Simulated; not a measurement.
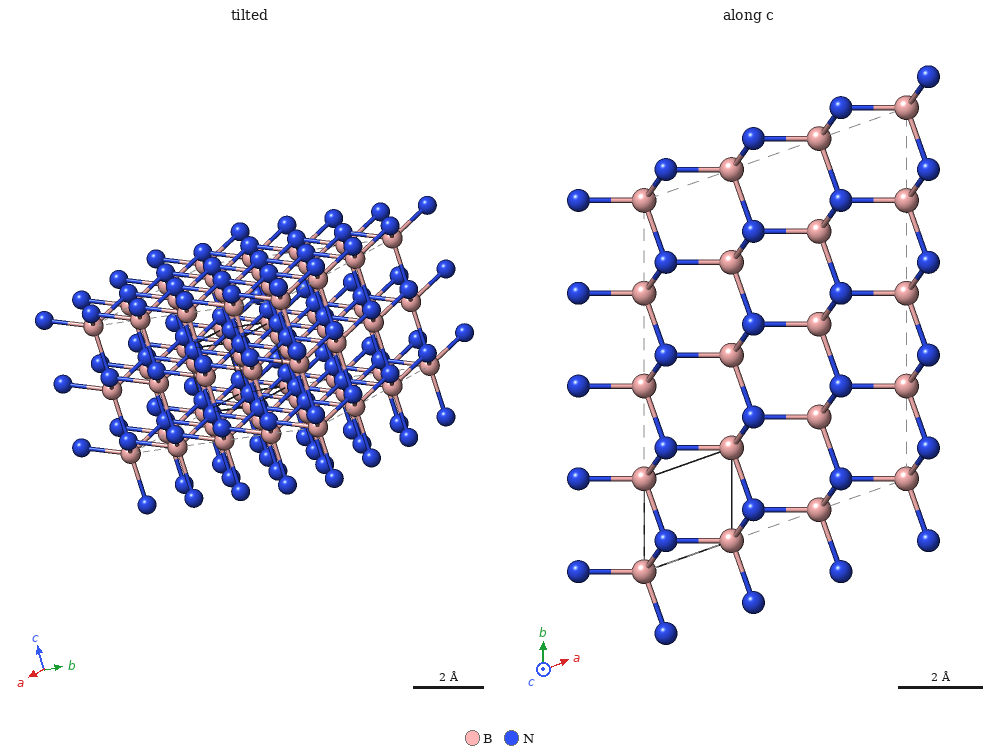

A ball-and-stick rendering, viewed slightly off an axis and along the c axis. The structure is repeated 3×4×2 times; solid lines mark one simulation cell. Some neighbours outside the box are added.

This input was run:
```yaml
crystal:
  lattice:
    - [0.0, 1.804825465, 1.804825465]
    - [1.804825465, 0.0, 1.804825465]
    - [1.804825465, 1.804825465, 0.0]
  atoms:
    - { symbol: B, position: [0.0, 0.0, 0.0] }
    - { symbol: "N", position: [0.25, 0.25, 0.25] }
kpoints:
  mp_grid: { grid: [10, 10, 10] }
hamiltonian:
  xc: r2scan
scf:
  occupations: { method: fixed }
dielectric: {}
```
Run as:
```sh
dft run input.yaml --threads 2 --pin off --max-ram 18432MiB --backend cpu --events-out ev --progress --plain --runs-dir out
```

Theory: DFT, r2SCAN, plane waves, PAW. Numerical settings: wavefunction cutoff 500 eV, k-point mesh 10×10×10, no spin polarisation.

Question: Classify it as metallic or gapped, with the value.

Answer: An insulator at this level, with a gap of 5.00 eV, indirect; the smallest direct gap is 9.59 eV.

Question: What does the calculation give for ε∞?

Answer: ε∞ averages 4.5.

The initial geometry was a structure type filled with these elements by a generator (whether the compound takes this form wasn't checked). Earlier steps of the study may have refined or changed the cell and positions. An electronic-structure calculation with the program was run on it.

Cost: the run behind this (2 atoms in its input) needed 4.2 s (wall time) on 2 threads of AMD EPYC 7R13 (Zen 3), with a peak memory of 0.5 GiB. The host was shared, so the time is rough. The program was a development build.
